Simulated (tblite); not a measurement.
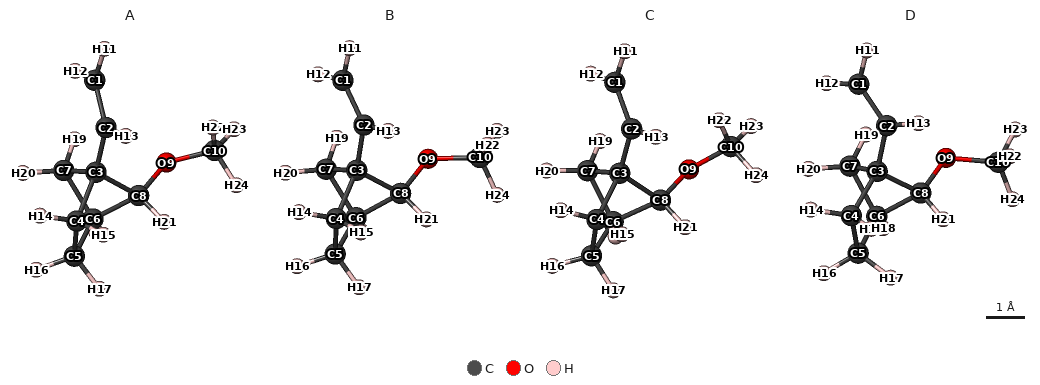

4 geometries from one relaxation of C9H14O, in shuffled order. The picture is a ball-and-stick view, seen at a tilt.

Level of theory: GFN2-xTB geometry optimisation, gas phase in tblite. 

> Order the frames from highest to lowest energy.

D, B, A, C. They are steps 0, 71, 86, 173, at +70.6 kJ/mol, +8.14 kJ/mol, +4.39 kJ/mol relative to the last. The largest moves after the best rigid fit, 1.25 Å, are those of H22 and H24. Largest moves by element: H 1.25 Å, C 0.52 Å, O 0.39 Å. Some distances before and after: C3–C4 1.478 → 1.538 Å, C10–H23 1.132 → 1.088 Å, C3–C8 1.530 → 1.565 Å, C2–C3 1.446 → 1.479 Å. Among the angles between lasting bonds that change: O9–C8–H21 118.5° → 110.2°, C3–C2–H13 121.3° → 114.7°, C2–C3–C7 117.6° → 123.9°. Groups turn about C8–O9 by about 50°, C2–C3 by about 20°. The energy falls by 70.6 kJ/mol in 173 geometry steps.

The GFN2-xTB geometry optimisation behind this (24 atoms in its input) took 1.2 s on one thread of Arm Neoverse V2, with a peak memory of 0.18 GiB. The host was shared with other jobs.
